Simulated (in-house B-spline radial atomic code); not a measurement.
The Am⁷⁺ ion; electrons: [Ne] 3s2 3p5 3d10 4s2 4p6 4d10 4f14 5s2 5p6 5d10 5f3 6s2 6p6 (3p1/2: 2, 3p3/2: 3, 5f5/2: 1.2857, 5f7/2: 1.7143). The calculation used an in-house B-spline radial code at this level: Dirac-Hartree-Fock, average of configuration, Fermi nucleus, basis-set limit.

Wanted: the number of electrons inside radius r (solid) and the radial density 4πr²ρ (dashed).

The count levels off at 88 electrons. Half of them lie within 0.312 bohr, 90 % within 1.12 bohr and 99 % within 2.03 bohr. The radial density has minima at 0.017, 0.071 and 0.19 bohr, where the count stands at 2.1, 10.9 and 29.2; these part the shells that the density resolves.

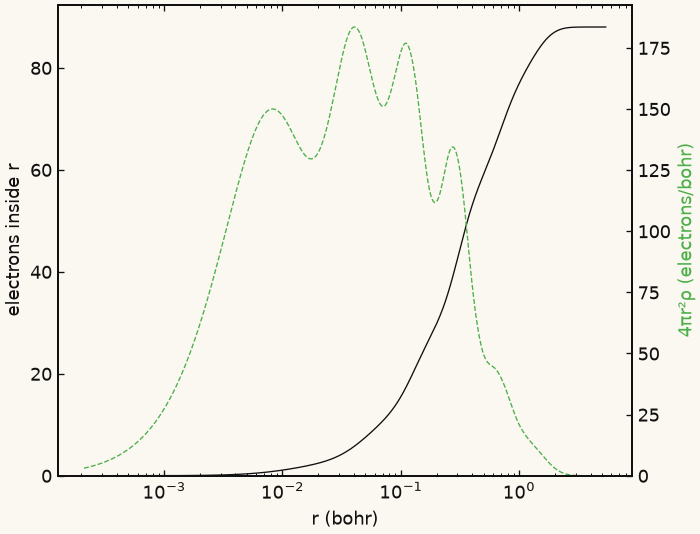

Run time: the calculation behind this took 1.2 s of wall time on one thread (processor not recorded).
